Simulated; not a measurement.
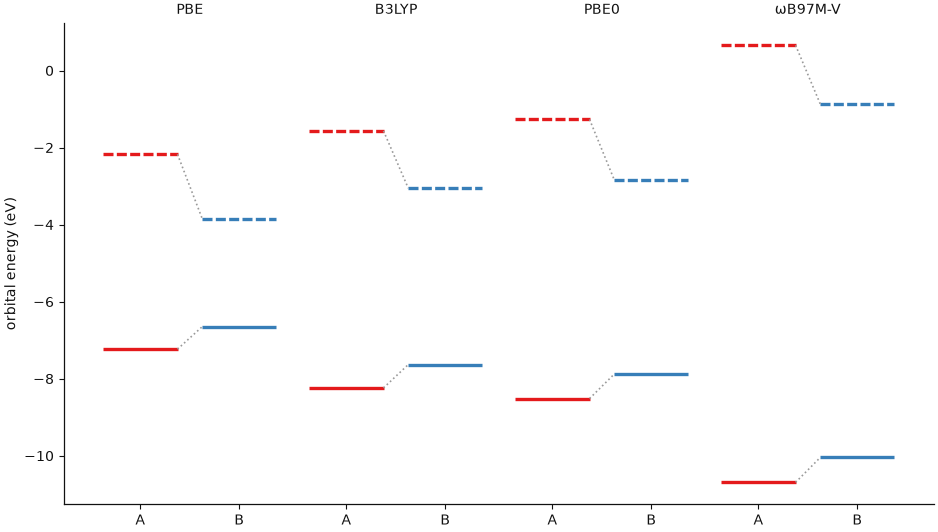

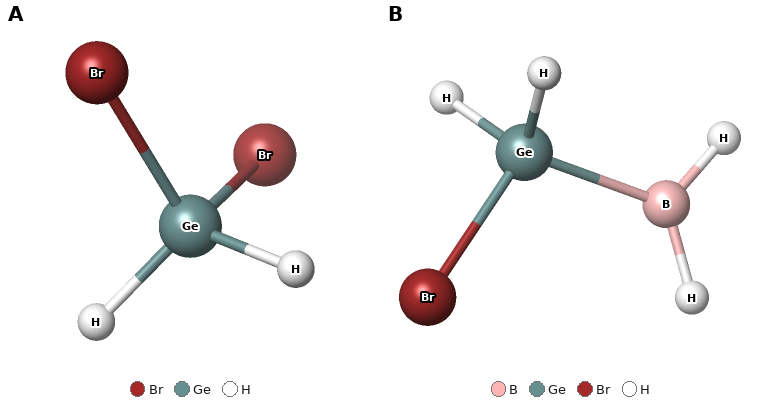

One change: A, GeH₂Br₂ (SMILES [Br][GeH2][Br]), becomes B, BGeH₄Br (SMILES [BH2][GeH2][Br]). Br on Ge is replaced by BH₂. HOMO (solid) and LUMO (dashed) computed in def2-TZVPP at PBE0-D4/def2-TZVP geometries, both minima by their frequencies, gas phase. Empty levels above zero depend strongly on the basis.

> What does the change do to HOMO and LUMO?

PBE: the HOMO rises by 0.58 eV, the LUMO falls by 1.67 eV, and the separation goes from 5.06 to 2.80 eV. B3LYP: the HOMO rises by 0.61 eV, the LUMO falls by 1.49 eV, and the separation goes from 6.67 to 4.58 eV. PBE0: the HOMO rises by 0.64 eV, the LUMO falls by 1.57 eV, and the separation goes from 7.25 to 5.04 eV. ωB97M-V: the HOMO rises by 0.65 eV, the LUMO falls by 1.53 eV, and the separation goes from 11.35 to 9.17 eV.

> Do the functionals agree on the effect?

They agree on the direction for both levels; the HOMO shift lies between 0.58 and 0.65 eV and the LUMO shift between −1.67 and −1.49 eV, while the separations themselves differ by up to 6.4 eV between functionals.
